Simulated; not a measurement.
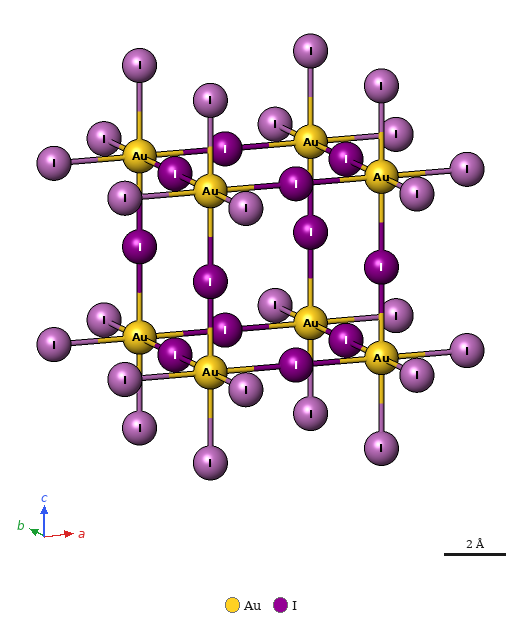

*The input geometry (ball-and-stick view of the cell of the calculation, seen slightly off an axis; neighbours outside the cell are drawn fainter).*

Near neighbours in the crystal (not all of them lie inside the picture): Au has 6 I at 3.07 Å; I has 2 Au at 3.07 Å.

AuI3: single-point calculation (part 1 of 3)

- system: AuI3 (Pm-3m, 4 atoms in the cell)
- method: DFT r2SCAN+U, scalar-relativistic, plane waves, PAW, Ueff = 4 eV on Au atom 1 d, spin-polarised

The structure was built on a prototype by a generator; it need not be a known phase. It belongs to a series of runs on one base structure; here: random orbitals: random, high filling.

**Log**
```
Warning: crystal.symmetry: narrowed to the stabiliser of the occupation matrices — unitary ops 48 → 2; lowered by the specified shell (site 0, l: d); largest admitted image defect 4.4e-16, smallest excluded 4.2e-1 — at a splitting's scale: the group the occupation matrices' own texture admits
Au: projections on atomic orbitals take those of the free atom [Kr 4d10 4f14] 5s2 5p6 5d10 6s1, of charge +0.00 (hamiltonian.pseudopotentials.projection_atoms); the dataset's partial waves leave at most 9.9e-5 of an orbital's norm unspanned inside its sphere
I: projections on atomic orbitals take those of the free atom [Kr] 4d10 5s2 5p5, of charge +0.00 (hamiltonian.pseudopotentials.projection_atoms); the dataset's partial waves leave at most 9.4e-6 of an orbital's norm unspanned inside its sphere
Engine: dft, aarch64-unknown-linux-gnu
Pseudopotentials: kind: paw
Pseudopotential: Au, paw, valence charge 19, recommended cutoff 500 eV (meta_gga), Au.paw
Pseudopotential: I, paw, valence charge 17, recommended cutoff 500 eV (meta_gga), I.paw
Functional definition: r2SCAN
  parameter k0 = 0.174
  parameter k1 = 0.065
  parameter a1 = 4.9479
  exchange = r2scan_x(k0 = k0, k1 = k1, a1 = a1)
  correlation = r2scan_c
Crystal: 4 atoms, lattice volume = 231.521 Å³
Basis set: ecut = 500 eV, 5887 PW (Γ), exchange–correlation on 180×180×180 points (64 copies of the dense FFT grid, shifted against one another)
Bands: 44, of which v1, the nominal top of the filled ones, is band 35 counted from 1 (34 counted from 0)
Symmetry: 2 space group operations
k-points: 14 of 27
Non-local potential: Au, projectors of the file, l = 0: 3, l = 1: 2, l = 2: 2, l = 3: 1
Non-local potential: I, projectors of the file, l = 0: 2, l = 1: 2, l = 2: 2, l = 3: 2
PAW form: soft (Blöchl's): semilocal exchange-correlation on the pseudo side does not see the compensation charge
PAW frozen core: Au, regenerated for the run's functional (the file was generated under x = pbe(κ = 0.804, μ = 0.2195149727645171), c = pbe(β = 0.06672455060314922))
PAW frozen core: I, regenerated for the run's functional (the file was generated under x = pbe(κ = 0.804, μ = 0.2195149727645171), c = pbe(β = 0.06672455060314922))
PAW one-centre angular grid: Au, 590 points (default); XC on 160 Gauss nodes
PAW one-centre angular grid: I, 590 points (default); XC on 160 Gauss nodes
Initial density: superposition of atomic densities (chi_scale 0.1, normalization cell)
Starting moments: Σ|m| = 2 μB on 1 of 4 sites
Initial wavefunctions: pseudopotential atomic-orbital guess
Functional: x = r2scan, c = r2scan; τ floored in thin density (d = 2e-4 eV/Å³)
```

Run time: the run behind this (4 atoms in its input) took 92 s of wall time on 4 threads of Arm Neoverse N1, with a peak memory of 1.2 GiB. The command was `dft run input.yaml --threads 4 --pin off --max-ram 6144MiB --backend cpu --events-out ev --progress --plain --runs-dir out`. The host was shared, so the time is rough. The program was a development build.
